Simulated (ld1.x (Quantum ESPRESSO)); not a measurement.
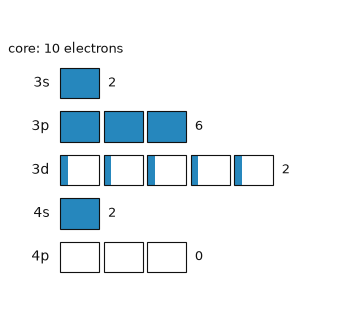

The valence shells of the reference configuration: a box for each of the 2l + 1 orbitals, shaded by the share of the shell that is filled, with the electron count at the right.

## Pseudopotential generation: Ti (part 1 of 2)

System: titanium (Ti, Z = 22), core [Ne], reference valence 3s2 3p6 3d2 4s2 4p0, valence charge 12.
Method: TM potential, PBE, scalar-relativistic, made with ld1.x (Quantum ESPRESSO) 7.5.

**Input file**
```
 &input
   title='Ti', zed=22., rel=1, dft='PBE', iswitch=3,
   config='[Ar] 3d2 4s2 4p0 4f-2',
   nld=4, rlderiv=2.60, eminld=-7.0, emaxld=5.0, deld=0.02
 /
 &inputp
   pseudotype=2, tm=.true., lloc=0,
   nlcc=.false.,
   file_pseudopw='Ti.UPF', file_wfcaegen='ae.wfc', file_wfcncgen='nc.wfc', file_beta='beta', file_chi='chi'
 /
4
3P  2  1   6.00   0.00  1.60  1.60  0.0
3D  3  2   2.00   0.00  2.40  2.40  0.0
4F  4  3  -2.00  -0.15  2.25  2.25  0.0
3S  1  0   2.00   0.00  1.30  1.30  0.0
 &test
   configts(1)='3s2 3p6 3d2 4s2 4p0'
 /
```

**Input of the test run**
```
 &input
   title='Ti', zed=22., rel=1, dft='PBE', iswitch=2,
   config='[Ar] 3d2 4s2 4p0 4f-2'
 /
 &test
   file_pseudo='Ti.UPF', nconf=8,
   configts(1)='3s2 3p6 3d2 4s2 4p0',
   configts(2)='3s2 3p6 3d2 4s1 4p0',
   configts(3)='3s2 3p6 3d2 4s0 4p0',
   configts(4)='3s2 3p6 3d1 4s0 4p0',
   configts(5)='3s2 3p6 3d1 4s2 4p0',
   configts(6)='3s2 3p6 3d1 4s2 4p1',
   configts(7)='3s2 3p6 3d2.5 4s1.5 4p0',
   configts(8)='3s2 3p6 3d2 4s0 4p1'
 /
```

Hardware: 1 CPU thread, shared host.

Command:
```bash
ld1.x < Ti.in > Ti.out
```

**Output**
```
     Program LD1 v.7.5
     --------------------------- All-electron run ----------------------------

     Ti
     scalar relativistic calculation

     atomic number is 22.00
     dft =PBE   lsd =0 sic =0 latt =0  beta=0.20 tr2=1.0E-14
     Exchange-correlation= PBE
                           (   1   4   3   4   0   0   0)
     mesh =1177 r(mesh) = 100.37945 a.u. xmin = -7.00 dx = 0.01250
     1 Ry =  13.60569312 eV, c = 137.03599908

     n l     nl                  e(Ry)          e(Ha)          e(eV)
     1 0     1S 1( 2.00)      -357.8563      -178.9282     -4868.8833
     2 0     2S 1( 2.00)       -39.4641       -19.7321      -536.9370
     2 1     2P 1( 6.00)       -32.6525       -16.3262      -444.2596
     3 0     3S 1( 2.00)        -4.6035        -2.3017       -62.6334
     3 1     3P 1( 6.00)        -2.8562        -1.4281       -38.8608
     3 2     3D 1( 2.00)        -0.3130        -0.1565        -4.2588
     4 0     4S 1( 2.00)        -0.3283        -0.1641        -4.4667
     4 1     4P 1( 0.00)        -0.1078        -0.0539        -1.4663

     final scf error:  4.4E-15 reached in  24 iterations

     Etot =   -1707.131133 Ry,    -853.565567 Ha,  -23226.702321 eV

     Ekin =    1721.499962 Ry,     860.749981 Ha,   23422.200193 eV
     Encl =   -4058.485530 Ry,   -2029.242765 Ha,  -55218.508665 eV
     Eh   =     713.696309 Ry,     356.848154 Ha,    9710.332963 eV
     Exc  =     -83.841874 Ry,     -41.920937 Ha,   -1140.726812 eV

     normalization and overlap integrals

     s(1S/1S) =  1.000000  <r> =   0.0696  <r2> =    0.0065  r(max) =   0.0455
     s(2S/2S) =  1.000000  <r> =   0.3249  <r2> =    0.1249  r(max) =   0.2682
     s(2P/2P) =  1.000000  <r> =   0.2899  <r2> =    0.1037  r(max) =   0.2196
     s(3S/3S) =  1.000000  <r> =   1.0069  <r2> =    1.1699  r(max) =   0.8685
     s(3P/3P) =  1.000000  <r> =   1.0860  <r2> =    1.3907  r(max) =   0.9016
     s(3D/3D) =  1.000000  <r> =   1.6171  <r2> =    3.5729  r(max) =   0.9841
     s(4S/4S) =  1.000000  <r> =   3.5139  <r2> =   14.2499  r(max) =   2.9196
     s(4P/4P) =  1.000000  <r> =   4.8655  <r2> =   27.9402  r(max) =   3.7960

     ------------------------ End of All-electron run ------------------------

     --------------------- Generating NC pseudopotential ---------------------

      Generating local pot.: lloc=0, matching radius rcloc =   1.3000

      Wfc   3P  rcut= 1.582  Using Troullier-Martins method

      Wfc   3D  rcut= 2.420  Using Troullier-Martins method

      Wfc   4F  rcut= 2.246  Using Troullier-Martins method

     ------------------- End of pseudopotential generation -------------------

     --------------------------- All-electron run ----------------------------

     Ti
     scalar relativistic calculation

     atomic number is 22.00
     dft =PBE   lsd =0 sic =0 latt =0  beta=0.20 tr2=1.0E-14
     Exchange-correlation= PBE
                           (   1   4   3   4   0   0   0)
     mesh =1177 r(mesh) = 100.37945 a.u. xmin = -7.00 dx = 0.01250
     1 Ry =  13.60569312 eV, c = 137.03599908

     n l     nl                  e(Ry)          e(Ha)          e(eV)
     1 0     1S 1( 2.00)      -357.8563      -178.9282     -4868.8833
     2 0     2S 1( 2.00)       -39.4641       -19.7321      -536.9370
     2 1     2P 1( 6.00)       -32.6525       -16.3262      -444.2596
     3 0     3S 1( 2.00)        -4.6035        -2.3017       -62.6334
     3 1     3P 1( 6.00)        -2.8562        -1.4281       -38.8608
     3 2     3D 1( 2.00)        -0.3130        -0.1565        -4.2588
     4 0     4S 1( 2.00)        -0.3283        -0.1641        -4.4667
     4 1     4P 1( 0.00)        -0.1078        -0.0539        -1.4663

     final scf error:  4.4E-15 reached in  24 iterations

     Etot =   -1707.131133 Ry,    -853.565567 Ha,  -23226.702321 eV

     Ekin =    1721.499962 Ry,     860.749981 Ha,   23422.200193 eV
     Encl =   -4058.485530 Ry,   -2029.242765 Ha,  -55218.508665 eV
     Eh   =     713.696309 Ry,     356.848154 Ha,    9710.332963 eV
     Exc  =     -83.841874 Ry,     -41.920937 Ha,   -1140.726812 eV

     normalization and overlap integrals

     s(1S/1S) =  1.000000  <r> =   0.0696  <r2> =    0.0065  r(max) =   0.0455
     s(2S/2S) =  1.000000  <r> =   0.3249  <r2> =    0.1249  r(max) =   0.2682
     s(2P/2P) =  1.000000  <r> =   0.2899  <r2> =    0.1037  r(max) =   0.2196
     s(3S/3S) =  1.000000  <r> =   1.0069  <r2> =    1.1699  r(max) =   0.8685
     s(3P/3P) =  1.000000  <r> =   1.0860  <r2> =    1.3907  r(max) =   0.9016
     s(3D/3D) =  1.000000  <r> =   1.6171  <r2> =    3.5729  r(max) =   0.9841
     s(4S/4S) =  1.000000  <r> =   3.5139  <r2> =   14.2499  r(max) =   2.9196
     s(4P/4P) =  1.000000  <r> =   4.8655  <r2> =   27.9402  r(max) =   3.7960

     ------------------------ End of All-electron run ------------------------

     Computing logarithmic derivative in   2.59277
     Computing logarithmic derivative in   2.59277
     Computing the partial wave expansion
       no projector for channel:   0
     R is outside the sphere for l=    1 j= 0.00
     R is outside the sphere for l=    2 j= 0.00
     R is outside the sphere for l=    3 j= 0.00

     ---------------------- Testing the pseudopotential ----------------------

     Ti
     scalar relativistic calculation

     atomic number is 22.00   valence charge is 12.00
     dft =PBE   lsd =0 sic =0 latt =0  beta=0.20 tr2=1.0E-14
     mesh =1177 r(mesh) = 100.37945 xmin = -7.00 dx = 0.01250

     n l     nl             e AE (Ry)        e PS (Ry)    De AE-PS (Ry)
     1 0     3S   1( 2.00)       -4.60347       -4.60349        0.00002
     2 1     3P   1( 6.00)       -2.85621       -2.85622        0.00001
     3 2     3D   1( 2.00)       -0.31302       -0.31302        0.00000
     2 0     4S   1( 2.00)       -0.32830       -0.34095        0.01265  !
     3 1     4P   1( 0.00)       -0.10777       -0.10967        0.00190

     eps = 2.9E-15  iter = 26

     Etot =   -1707.131133 Ry,    -853.565567 Ha,  -23226.702321 eV
     Etotps =  -115.486423 Ry,     -57.743211 Ha,   -1571.272827 eV

     Ekin =      44.879843 Ry,      22.439922 Ha,     610.621375 eV
     Encl =    -228.402118 Ry,    -114.201059 Ha,   -3107.569123 eV
     Ehrt =      91.997148 Ry,      45.998574 Ha,    1251.684967 eV
     Ecxc =     -13.936353 Ry,      -6.968177 Ha,    -189.613743 eV
     Epseu=     -10.024943 Ry,      -5.012472 Ha,    -136.396304 eV

     ---------------------- End of pseudopotential test ----------------------
```

**Output of the test run (extracts)**
```
     ---------------------- Testing the pseudopotential ----------------------

     Ti
     scalar relativistic calculation

     atomic number is 22.00   valence charge is 12.00
     dft =PBE   lsd =0 sic =0 latt =0  beta=0.20 tr2=1.0E-14
     mesh =1177 r(mesh) = 100.37945 xmin = -7.00 dx = 0.01250

     n l     nl             e AE (Ry)        e PS (Ry)    De AE-PS (Ry)
     1 0     3S   1( 2.00)       -4.60347       -4.60349        0.00002
     2 1     3P   1( 6.00)       -2.85621       -2.85622        0.00001
     3 2     3D   1( 2.00)       -0.31302       -0.31302        0.00000
     2 0     4S   1( 2.00)       -0.32830       -0.34095        0.01265  !
     3 1     4P   1( 0.00)       -0.10777       -0.10967        0.00190

     eps = 2.9E-15  iter = 26

     Etot =   -1707.131133 Ry,    -853.565567 Ha,  -23226.702321 eV
     Etotps =  -115.486423 Ry,     -57.743211 Ha,   -1571.272827 eV

     Ekin =      44.879843 Ry,      22.439922 Ha,     610.621375 eV
     Encl =    -228.402118 Ry,    -114.201059 Ha,   -3107.569123 eV
     Ehrt =      91.997148 Ry,      45.998574 Ha,    1251.684967 eV
     Ecxc =     -13.936353 Ry,      -6.968177 Ha,    -189.613743 eV
     Epseu=     -10.024943 Ry,      -5.012472 Ha,    -136.396304 eV

     ---------------------- End of pseudopotential test ----------------------

     ---------------------- Testing the pseudopotential ----------------------

     Ti
     scalar relativistic calculation

     atomic number is 22.00   valence charge is 12.00
     dft =PBE   lsd =0 sic =0 latt =0  beta=0.20 tr2=1.0E-14
     mesh =1177 r(mesh) = 100.37945 xmin = -7.00 dx = 0.01250

     n l     nl             e AE (Ry)        e PS (Ry)    De AE-PS (Ry)
     1 0     3S   1( 2.00)       -5.13888       -5.15322        0.01434  !
     2 1     3P   1( 6.00)       -3.39209       -3.40570        0.01361  !
     3 2     3D   1( 2.00)       -0.83550       -0.84704        0.01154  !
     2 0     4S   1( 1.00)       -0.76075       -0.78265        0.02190  !
     3 1     4P   1( 0.00)       -0.48549       -0.49281        0.00733  !

     eps = 4.0E-15  iter = 16

     Etot =   -1706.591160 Ry,    -853.295580 Ha,  -23219.355616 eV
     Etotps =  -114.929394 Ry,     -57.464697 Ha,   -1563.694066 eV
     dEtot_ae =       0.539973 Ry
     dEtot_ps =       0.557029 Ry,   Delta E=      -0.017056 Ry

     Ekin =      44.985194 Ry,      22.492597 Ha,     612.054744 eV
     Encl =    -221.900775 Ry,    -110.950387 Ha,   -3019.113844 eV
     Ehrt =      85.776155 Ry,      42.888078 Ha,    1167.044048 eV
     Ecxc =     -13.621334 Ry,      -6.810667 Ha,    -185.327694 eV
     Epseu=     -10.168635 Ry,      -5.084317 Ha,    -138.351321 eV

     ---------------------- End of pseudopotential test ----------------------

     ---------------------- Testing the pseudopotential ----------------------

     Ti
     scalar relativistic calculation

     atomic number is 22.00   valence charge is 12.00
     dft =PBE   lsd =0 sic =0 latt =0  beta=0.20 tr2=1.0E-14
     mesh =1177 r(mesh) = 100.37945 xmin = -7.00 dx = 0.01250

     n l     nl             e AE (Ry)        e PS (Ry)    De AE-PS (Ry)
     1 0     3S   1( 2.00)       -5.77330       -5.80891        0.03561  !
     2 1     3P   1( 6.00)       -4.02515       -4.05896        0.03381  !
     3 2     3D   1( 2.00)       -1.44648       -1.47458        0.02810  !
     2 0     4S   1( 0.00)       -1.24186       -1.27785        0.03599  !
     3 1     4P   1( 0.00)       -0.91224       -0.92888        0.01664  !

     eps = 1.2E-15  iter = 25

     Etot =   -1705.593615 Ry,    -852.796807 Ha,  -23205.783315 eV
     Etotps =  -113.903354 Ry,     -56.951677 Ha,   -1549.734086 eV
     dEtot_ae =       1.537519 Ry
     dEtot_ps =       1.583068 Ry,   Delta E=      -0.045550 Ry

     Ekin =      44.937633 Ry,      22.468817 Ha,     611.407647 eV
     Encl =    -214.127416 Ry,    -107.063708 Ha,   -2913.351915 eV
     Ehrt =      78.951875 Ry,      39.475937 Ha,    1074.194977 eV
     Ecxc =     -13.287963 Ry,      -6.643982 Ha,    -180.791948 eV
     Epseu=     -10.377483 Ry,      -5.188741 Ha,    -141.192847 eV

     ---------------------- End of pseudopotential test ----------------------

     ---------------------- Testing the pseudopotential ----------------------

     Ti
     scalar relativistic calculation

     atomic number is 22.00   valence charge is 12.00
     dft =PBE   lsd =0 sic =0 latt =0  beta=0.20 tr2=1.0E-14
     mesh =1177 r(mesh) = 100.37945 xmin = -7.00 dx = 0.01250

     n l     nl             e AE (Ry)        e PS (Ry)    De AE-PS (Ry)
     1 0     3S   1( 2.00)       -6.98557       -6.99649        0.01092  !
     2 1     3P   1( 6.00)       -5.21266       -5.22558        0.01292  !
     3 2     3D   1( 1.00)       -2.54976       -2.54244       -0.00732  !
     2 0     4S   1( 0.00)       -1.94362       -1.99976        0.05614  !
     3 1     4P   1( 0.00)       -1.53584       -1.56342        0.02759  !

     eps = 7.7E-15  iter = 16

     Etot =   -1703.612957 Ry,    -851.806478 Ha,  -23178.835093 eV
     Etotps =  -111.907591 Ry,     -55.953795 Ha,   -1522.580339 eV
     dEtot_ae =       3.518176 Ry
     dEtot_ps =       3.578832 Ry,   Delta E=      -0.060655 Ry

     Ekin =      41.131794 Ry,      20.565897 Ha,     559.626572 eV
     Encl =    -198.781467 Ry,     -99.390734 Ha,   -2704.559645 eV
     Ehrt =      67.672804 Ry,      33.836402 Ha,     920.735404 eV
     Ecxc =     -12.248967 Ry,      -6.124484 Ha,    -166.655686 eV
     Epseu=      -9.681755 Ry,      -4.840877 Ha,    -131.726983 eV

     ---------------------- End of pseudopotential test ----------------------

     ---------------------- Testing the pseudopotential ----------------------

     Ti
     scalar relativistic calculation

     atomic number is 22.00   valence charge is 12.00
     dft =PBE   lsd =0 sic =0 latt =0  beta=0.20 tr2=1.0E-14
     mesh =1177 r(mesh) = 100.37945 xmin = -7.00 dx = 0.01250

     n l     nl             e AE (Ry)        e PS (Ry)    De AE-PS (Ry)
     1 0     3S   1( 2.00)       -5.55534       -5.52502       -0.03032  !
     2 1     3P   1( 6.00)       -3.78916       -3.76274       -0.02642  !
     3 2     3D   1( 1.00)       -1.16621       -1.13413       -0.03208  !
     2 0     4S   1( 2.00)       -0.87720       -0.89940        0.02220  !
     3 1     4P   1( 0.00)       -0.56807       -0.57293        0.00486

     eps = 4.6E-15  iter = 24

     Etot =   -1706.414923 Ry,    -853.207461 Ha,  -23216.957777 eV
     Etotps =  -114.782254 Ry,     -57.391127 Ha,   -1561.692126 eV
     dEtot_ae =       0.716211 Ry
     dEtot_ps =       0.704169 Ry,   Delta E=       0.012042 Ry

     Ekin =      42.005815 Ry,      21.002907 Ha,     571.518226 eV
     Encl =    -216.431646 Ry,    -108.215823 Ha,   -2944.702555 eV
     Ehrt =      82.132383 Ry,      41.066192 Ha,    1117.468001 eV
     Ecxc =     -13.113233 Ry,      -6.556616 Ha,    -178.414618 eV
     Epseu=      -9.375574 Ry,      -4.687787 Ha,    -127.561180 eV

     ---------------------- End of pseudopotential test ----------------------
```

(Continued in part 2.) Outcome of the run: generated, with a ghost state; the pseudo-atom misses its reference levels by up to 0.17 eV (4s, which has no pseudo-wave of its own).

Time and hardware: the run behind this took 1.6 s of wall time on one thread (processor not recorded).
